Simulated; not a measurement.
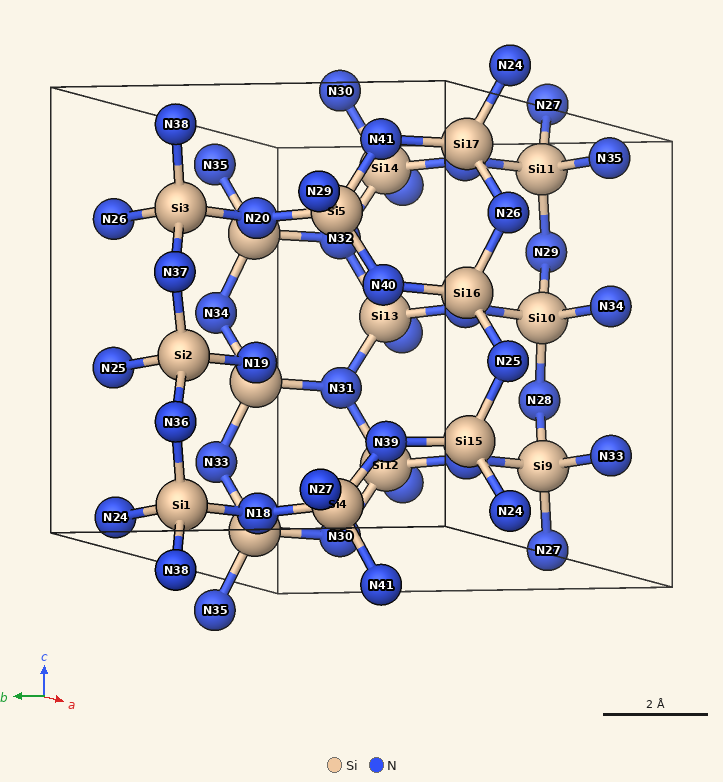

*The input geometry (ball-and-stick view of the cell of the calculation, seen at an oblique angle; bonded neighbours outside the cell are drawn too; atoms are numbered from 1 in the order of the input). An atom can appear more than once, as a periodic image.*

**Single-point calculation of Si17N24 (part 1 of 2)**

Si17N24 (defect cell, 41 atoms in the cell), computed with DFT, HSE06, PAW, plane waves (unnamed code).

Figures and captions count atoms from 1; the log counts them from 0 in places.

### The program's output
```
Pseudopotentials: kind: paw
Functional definition: HSE06
  parameter a = 0.25
  parameter omega = 0.11/bohr
  exchange = pbe_x - a*pbe_x_sr(omega) + a*exact_x_sr(omega)
  correlation = pbe_c
Crystal: 41 atoms, lattice volume = 439.599 Å³
Basis set: ecut = 420 eV, 8663 PW (Γ), exchange–correlation on 108×108×120 points (8 copies of the dense FFT grid, shifted against one another)
Bands: 135, of which v1, the nominal top of the filled ones, is band 94 counted from 1 (93 counted from 0)
Symmetry: 1 space group operations
k-points: 1
Non-local potential: Si, projectors of the file, l = 0: 2, l = 1: 2, l = 2: 2
Non-local potential: N, projectors of the file, l = 0: 2, l = 1: 2, l = 2: 1
PAW form: soft (Blöchl's): semilocal exchange-correlation on the pseudo side does not see the compensation charge
PAW frozen core: Si, regenerated for the run's functional, and the local potential with it (the file was generated under x = pbe(κ = 0.804, μ = 0.2195149727645171), c = pbe(β = 0.06672455060314922))
PAW frozen core: N, regenerated for the run's functional, and the local potential with it (the file was generated under x = pbe(κ = 0.804, μ = 0.2195149727645171), c = pbe(β = 0.06672455060314922))
PAW one-centre angular grid: Si, 110 points (default); XC on 64 Gauss nodes
PAW one-centre angular grid: N, 110 points (default); XC on 64 Gauss nodes
Initial density: superposition of atomic densities (neutral atoms: chi_scale 0, normalization atom), corrected by the library's trained network
Initial wavefunctions: pseudopotential atomic-orbital guess
Functional: x = pbe(κ = 0.804, μ = 0.2195149727645171), c = pbe(β = 0.06672455060314922), warm-up for x = pbe(κ = 0.804, μ = 0.2195149727645171) + 0.25 (exact − pbe) at short range (hse, ω = 0.20786987370883472 Å⁻¹), c = pbe(β = 0.06672455060314922); HSE06 as pw.x's `hse` composes it (authors' and Libxc's form: `xc: wpbeh`)
SCF iter   1: F=—  HF=-20057.713249 eV  |F-HF|=—  |Δ(HF+E_count)|=         —  Δρ=1.17e-2  dr2=7.44e-1  ethr=1.77e-3  ⟨swp⟩=13.0  Hψ=759  notcnv=0
preconditioner: auto → none  [insulator: Δε(μ)=0.123 eV  Ē_g=13.938 eV  σ=0.010 eV  W_gap=1.00  n_scr=96 (ndim 8)  ℏωp=24.3 eV  f_vac=0.036  D(μ)=0.85/eV (n_scr^D=0)]
SCF iter   2: F=—  HF=-20058.358085 eV  |F-HF|=—  |Δ(HF+E_count)|=   6.45e-1  Δρ=3.70e-2  dr2=1.43e1  ethr=3.96e-4  ⟨swp⟩=9.0  Hψ=443  notcnv=0  defer=1  recentre
SCF iter   3: F=—  HF=-20057.677402 eV  |F-HF|=—  |Δ(HF+E_count)|=   6.81e-1  Δρ=1.20e-2  dr2=1.11e0  ethr=3.96e-4  ⟨swp⟩=8.0  Hψ=433  notcnv=0  defer=1
SCF iter   4: F=—  HF=-20057.667627 eV  |F-HF|=—  |Δ(HF+E_count)|=   9.78e-3  Δρ=1.36e-2  dr2=1.57e0  ethr=3.96e-4  ⟨swp⟩=2.0  Hψ=270  notcnv=0
SCF iter   5: F=—  HF=-20057.591767 eV  |F-HF|=—  |Δ(HF+E_count)|=   7.59e-2  Δρ=5.62e-3  dr2=1.57e-1  ethr=3.96e-4  ⟨swp⟩=2.0  Hψ=270  notcnv=0
SCF iter   6: F=—  HF=-20057.582814 eV  |F-HF|=—  |Δ(HF+E_count)|=   8.95e-3  Δρ=3.59e-3  dr2=7.15e-2  ethr=8.36e-5  ⟨swp⟩=8.0  Hψ=323  notcnv=0  defer=1
SCF iter   7: F=—  HF=-20057.578769 eV  |F-HF|=—  |Δ(HF+E_count)|=   4.04e-3  Δρ=3.13e-3  dr2=5.54e-2  ethr=3.81e-5  ⟨swp⟩=4.0  Hψ=306  notcnv=0
SCF iter   8: F=—  HF=-20057.583774 eV  |F-HF|=—  |Δ(HF+E_count)|=   5.00e-3  Δρ=4.19e-3  dr2=1.06e-1  ethr=2.95e-5  ⟨swp⟩=7.0  Hψ=312  notcnv=0  defer=1
SCF iter   9: F=—  HF=-20057.577750 eV  |F-HF|=—  |Δ(HF+E_count)|=   6.02e-3  Δρ=1.81e-3  dr2=1.57e-2  ethr=2.95e-5  ⟨swp⟩=2.0  Hψ=270  notcnv=0
SCF iter  10: F=—  HF=-20057.576795 eV  |F-HF|=—  |Δ(HF+E_count)|=   9.56e-4  Δρ=1.05e-3  dr2=4.31e-3  ethr=8.37e-6  ⟨swp⟩=7.0  Hψ=320  notcnv=0  defer=1
SCF iter  11: F=—  HF=-20057.576747 eV  |F-HF|=—  |Δ(HF+E_count)|=   4.74e-5  Δρ=4.65e-4  dr2=6.08e-4  ethr=2.29e-6  ⟨swp⟩=3.0  Hψ=235  notcnv=0
SCF iter  12: F=—  HF=-20057.576793 eV  |F-HF|=—  |Δ(HF+E_count)|=   4.53e-5  Δρ=1.75e-4  dr2=6.20e-5  ethr=3.23e-7  ⟨swp⟩=3.0  Hψ=234  notcnv=0
SCF iter  13: F=—  HF=-20057.576826 eV  |F-HF|=—  |Δ(HF+E_count)|=   3.34e-5  Δρ=2.72e-4  dr2=6.18e-4  ethr=3.30e-8  ⟨swp⟩=3.0  Hψ=238  notcnv=0  recentre
SCF iter  14: F=—  HF=-20057.576813 eV  |F-HF|=—  |Δ(HF+E_count)|=   1.29e-5  Δρ=1.25e-4  dr2=1.01e-4  ethr=3.30e-8  ⟨swp⟩=3.0  Hψ=233  notcnv=0
SCF iter  15: F=—  HF=-20057.576813 eV  |F-HF|=—  |Δ(HF+E_count)|=   1.03e-7  Δρ=5.71e-5  dr2=1.57e-5  ethr=3.30e-8  ⟨swp⟩=3.0  Hψ=236  notcnv=0
SCF iter  16: F=—  HF=-20057.576813 eV  |F-HF|=—  |Δ(HF+E_count)|=   3.29e-7  Δρ=4.68e-5  dr2=1.07e-5  ethr=8.36e-9  ⟨swp⟩=2.0  Hψ=230  notcnv=0
SCF iter  17: F=—  HF=-20057.576813 eV  |F-HF|=—  |Δ(HF+E_count)|=   9.04e-8  Δρ=2.47e-5  dr2=3.16e-6  ethr=5.69e-9  ⟨swp⟩=2.0  Hψ=230  notcnv=0
SCF iter  18: F=-20057.576814 eV  HF=-20057.576814 eV  |F-HF|=3.28e-8  |Δ(HF+E_count)|=   2.93e-7  Δρ=1.05e-5  dr2=3.35e-7  ethr=1.68e-9  ⟨swp⟩=2.0  Hψ=230  notcnv=0
SCF 1 stopped early in 18 iterations: F = -20057.576814 eV  dr2 = 3.35e-7
  greatest PAW one-centre occupation: 0.812 electrons in one spin orbital (limit 2), on the N atom at site 18 (counted from 0), in its partial waves of l = 0
Initial density: handed on by an earlier stage of this run
Initial wavefunctions: those handed on with the density
Functional: x = pbe(κ = 0.804, μ = 0.2195149727645171) + 0.25 (exact − pbe) at short range (hse, ω = 0.20786987370883472 Å⁻¹), c = pbe(β = 0.06672455060314922); HSE06 as pw.x's `hse` composes it (authors' and Libxc's form: `xc: wpbeh`)
Exchange kernel: α = 0.2500, screened, ω = 0.2079 Å⁻¹, Wigner–Seitz truncation, v(0) = 745.9571 eV·Å³, q-mesh 1×1×1, nearest image of the exchange supercell L = 7.62 Å, pair-density grid 36×36×45, without the augmentation charges, whose exchange is taken in its separable form (sized by the pseudopotential files, 45×45×60 at the most)
Frozen-core exchange: fock
preconditioner: auto → none  [insulator: Δε(μ)=0.747 eV  Ē_g=16.026 eV  σ=0.010 eV  W_gap=1.00  n_scr=96 (ndim 8)  ℏωp=24.3 eV  f_vac=0.037  D(μ)=0.00/eV (n_scr^D=0)]
Mixer restart at iter 2: flushing history
hybrid outer 1: dexx = +1.997e-1 eV, tail = 7.98e-2 eV
preconditioner: auto → none  [insulator: Δε(μ)=0.610 eV  Ē_g=16.040 eV  σ=0.010 eV  W_gap=1.00  n_scr=96 (ndim 8)  ℏωp=24.3 eV  f_vac=0.038  D(μ)=0.00/eV (n_scr^D=0)]
hybrid outer 2: dexx = +6.172e-3 eV, tail = 4.56e-4 eV, Δε = 5.72e-2 eV (about 1.10e-2 eV left of the loop's levels), ΔF = 2.39e-1 eV/Å (tail 1.42e-1)
preconditioner: auto → none  [insulator: Δε(μ)=0.695 eV  Ē_g=16.042 eV  σ=0.010 eV  W_gap=1.00  n_scr=96 (ndim 8)  ℏωp=24.3 eV  f_vac=0.038  D(μ)=0.00/eV (n_scr^D=0)]
Mixer restart at iter 6: flushing history
  Residual-converged pass: ⟨swp⟩=3.0  Hψ=258  notcnv=0  max |occ|·‖R‖ = 7.6e-7 eV (tolerance 8.9e-7 eV)  dr2=6.80e-10  dr2_onsite=9.11e-12  max |Δocc| = 4.9e-25
  greatest PAW one-centre occupation: 0.816 electrons in one spin orbital (limit 2), on the N atom at site 18 (counted from 0), in its partial waves of l = 0
hybrid outer 3: dexx = +3.185e-3 eV, tail = 1.46e-3 eV, Δε = 5.20e-3 eV (about 1.92e-4 eV left of the loop's levels), ΔF = 1.98e-2 eV/Å (tail 5.04e-2)
SCF iter   1: F=—  HF=-20064.607300 eV  |F-HF|=—  |Δ(HF+E_count)|=         —  Δρ=2.41e-6  dr2=6.37e-8  ethr=1.12e-9  ⟨swp⟩=14.0  Hψ=318  notcnv=0
SCF iter   2: F=—  HF=-20064.607300 eV  |F-HF|=—  |Δ(HF+E_count)|=   6.13e-8  Δρ=4.66e-6  dr2=2.32e-7  ethr=9.02e-12  ⟨swp⟩=6.0  Hψ=285  notcnv=0  defer=1
SCF iter   3: F=—  HF=-20064.607300 eV  |F-HF|=—  |Δ(HF+E_count)|=   1.85e-9  Δρ=7.25e-6  dr2=6.56e-7  ethr=9.02e-12  ⟨swp⟩=6.0  Hψ=312  notcnv=0  defer=1  recentre
SCF iter   4: F=—  HF=-20064.607301 eV  |F-HF|=—  |Δ(HF+E_count)|=   1.74e-7  Δρ=4.69e-6  dr2=1.79e-7  ethr=9.02e-12  ⟨swp⟩=7.0  Hψ=354  notcnv=0  defer=1
SCF iter   5: F=—  HF=-20064.607301 eV  |F-HF|=—  |Δ(HF+E_count)|=   3.14e-9  Δρ=2.88e-6  dr2=2.93e-8  ethr=9.02e-12  ⟨swp⟩=6.0  Hψ=279  notcnv=0  defer=1
SCF iter   6: F=—  HF=-20064.607301 eV  |F-HF|=—  |Δ(HF+E_count)|=   4.06e-9  Δρ=2.32e-6  dr2=2.15e-8  ethr=9.02e-12  ⟨swp⟩=5.0  Hψ=239  notcnv=0  defer=1
SCF iter   7: F=—  HF=-20064.607301 eV  |F-HF|=—  |Δ(HF+E_count)|=   3.79e-9  Δρ=1.38e-6  dr2=5.85e-9  ethr=8.37e-12  ⟨swp⟩=5.0  Hψ=237  notcnv=0  defer=1
SCF iter   8: F=—  HF=-20064.607301 eV  |F-HF|=—  |Δ(HF+E_count)|=   1.51e-9  Δρ=7.90e-7  dr2=2.60e-9  ethr=2.03e-12  ⟨swp⟩=5.0  Hψ=241  notcnv=0  defer=1
SCF iter   9: F=-20064.607301 eV  HF=-20064.607301 eV  |F-HF|=5.06e-10  |Δ(HF+E_count)|=   1.43e-9  Δρ=4.99e-7  dr2=1.48e-9  ethr=1.00e-12  ⟨swp⟩=6.0  Hψ=239  notcnv=0
SCF 5 converged in 9 iterations: F = -20064.607301 eV  dr2 = 1.48e-9
  Residual-converged pass: ⟨swp⟩=3.0  Hψ=231  notcnv=0  max |occ|·‖R‖ = 7.9e-7 eV (tolerance 8.5e-7 eV)  dr2=1.48e-9  dr2_onsite=1.71e-11  max |Δocc| = 6.4e-25
hybrid outer 4: dexx = +1.339e-6 eV, tail = 8.12e-7 eV, Δε = 1.45e-4 eV (about 2.15e-5 eV left of the loop's levels), ΔF = 6.48e-4 eV/Å (tail 1.65e-3)
SCF iter   1: F=—  HF=-20064.607301 eV  |F-HF|=—  |Δ(HF+E_count)|=         —  Δρ=1.03e-6  dr2=4.69e-9  ethr=8.73e-12  ⟨swp⟩=14.0  Hψ=359  notcnv=0
SCF iter   2: F=—  HF=-20064.607301 eV  |F-HF|=—  |Δ(HF+E_count)|=  6.08e-10  Δρ=1.96e-6  dr2=4.14e-8  ethr=1.98e-12  ⟨swp⟩=5.0  Hψ=278  notcnv=0  defer=1  recentre
SCF iter   3: F=-20064.607301 eV  HF=-20064.607301 eV  |F-HF|=1.68e-9  |Δ(HF+E_count)|=  9.20e-10  Δρ=6.51e-7  dr2=2.47e-9  ethr=1.98e-12  ⟨swp⟩=5.0  Hψ=265  notcnv=0  defer=1
SCF 6 converged in 3 iterations: F = -20064.607301 eV  dr2 = 2.47e-9
  Residual-converged pass: ⟨swp⟩=3.0  Hψ=234  notcnv=0  max |occ|·‖R‖ = 8.1e-7 eV (tolerance 8.5e-7 eV)  dr2=2.51e-9  dr2_onsite=3.88e-11  max |Δocc| = 3.7e-26
hybrid outer 5: dexx = +8.833e-10 eV, tail = 1.27e-8 eV, Δε = 7.51e-6 eV (about 4.74e-5 eV left of the loop's levels), ΔF = 3.78e-5 eV/Å (tail 2.40e-4)
WARN: the filled states extend beyond the cell (their overlap across the Brillouin zone is 0.063, against 0 in a metal and nearly 1 for localised states). With one k-point a hybrid's gap, moments and forces can then be wrong. Use a denser k-mesh, or a larger cell for a defect
NSCF: frozen V_eff on 1 k-points
hybrid SCF converged: 5 outer / 68 inner (+18 warm-up), last move |dexx| = 8.83e-10 eV, tail = 1.27e-8 eV
Free energy (F): -20064.607301 eV
Harris-Foulkes:  -20064.607301 eV  (|F-HF|=1.68e-9)
Internal energy: -20064.607301 eV  (E = F + TS)
E sigma→0 (E₀):  -20064.607301 eV
Fermi energy:    6.720885 eV
```

Run time: the HSE06 single point behind this (41 atoms in its input) took 35 s of wall time on one NVIDIA H100 GPU, with 4 threads of AMD EPYC 7R13. The command was `dft run in.yaml --threads 4 --pin off --max-ram 42750MiB --runs-dir r --events-out ev --progress --plain --backend cuda --devices 0, --max-vram 37GiB`. The host was shared, and the unnamed code was a development build.
